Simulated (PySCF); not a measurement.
# C5H9ClOSi: what the fields show

The calculation's input:

```
{"job": {"kind": "nmr", "xc": "PBE0", "basis": "pcSseg-1"}, "charge": 0, "multiplicity": 1}
O     -1.817897    -0.630081     1.372618
C     -2.477692     0.016608     0.312270
C     -1.520614     0.454550    -0.790232
C     -0.579214    -0.523459    -1.393465
C     -0.031414     0.311244    -0.543829
Si     1.352749     0.859389     0.559530
C      2.870145    -0.193222     0.048588
Cl     2.477347    -1.919729     0.278246
H     -1.287521    -1.350652     1.011596
H     -3.267100    -0.631758    -0.103533
H     -2.954971     0.894585     0.754735
H     -1.890845     1.284827    -1.385083
H     -0.484519    -1.345435    -2.060822
H      1.679096     2.268993     0.313008
H      1.036106     0.583308     1.958417
H      3.748601     0.008786     0.656060
H      3.140745    -0.075924    -0.998015
```

Launched as:

```sh
OMP_NUM_THREADS=1 python probes_run.py task.json out
```

Geometry: GFN2-xTB.

Method: PBE0/pcSseg-1, SCF density, gas phase, non-relativistic in PySCF 2.14.0.

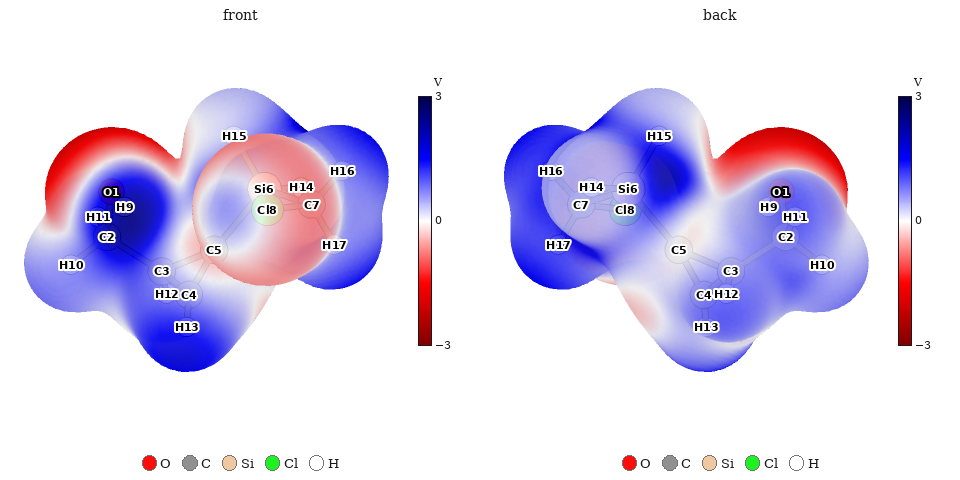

Figure 1. The electrostatic potential painted on the density surface at 0.004 e/bohr³, seen from the front and from behind; the colour scale runs from red (negative) to blue (positive).

Question: Describe the electrostatic potential map.

Answer: The most negative region (about −2.0 V) lies over O1, the most positive (about +2.3 V) over H9. Cl8 shows a σ-hole: about +0.5 V at the tip opposite its bond, against about −0.5 V on its flanks. O1 is a likely acceptor of a hydrogen bond.

Question: What dipole moment does the calculation give?

Answer: Its dipole moment is 2.21 D.

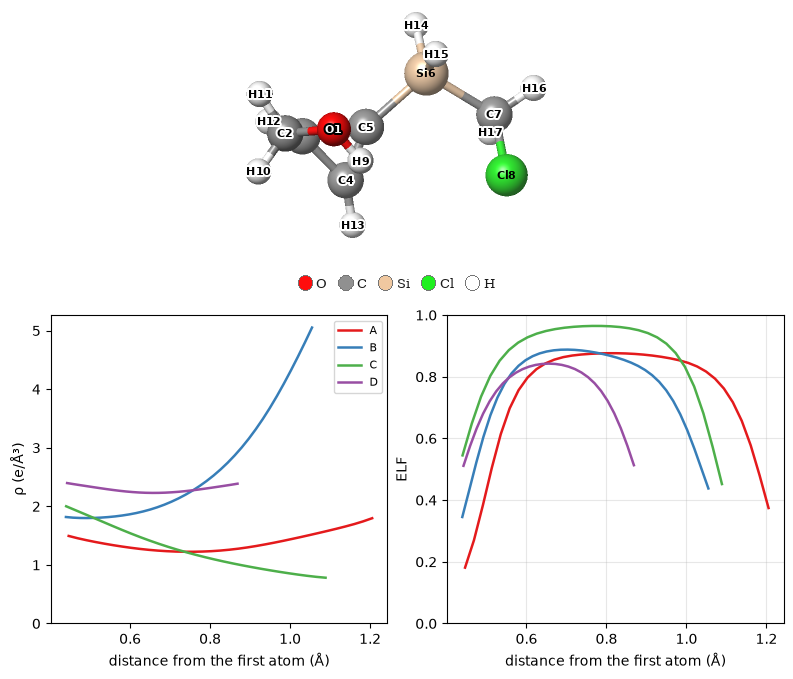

Figure 2. Electron density and electron localisation function along straight lines between neighbouring atoms. The curves leave out the atomic cores. The structure is drawn too.

Question: Which curve belongs to which contact (C–C, C–Cl, C–O and C–Si)? The first atom named is at distance zero.

Answer: Curve A: C–Cl (1.79 Å): ρ at the midpoint is about 1.3 e/Å³; the ELF peaks at about 0.90 between the atoms; a shared electron pair. Curve B: C–O (1.41 Å): ρ is about 2.1 e/Å³ halfway, with its minimum of 1.8 e/Å³ about 0.5 Å from C; the ELF peaks at about 0.90 between the atoms; a polar covalent bond. Curve C: C–Si (1.85 Å): ρ is about 0.94 e/Å³ halfway; the ELF peaks at about 0.95 between the atoms: a covalent bond. Curve D: C–C (1.31 Å): the density is about 2.2 e/Å³ at the midpoint; the ELF peaks at about 0.85 between the atoms; a short, multiple covalent bond.

Run time: the PBE0/pcSseg-1 NMR shielding run behind this (17 atoms in its input) took 78 s on one thread of Arm Neoverse N1, with a peak memory of 0.91 GiB. The host was shared with other jobs.
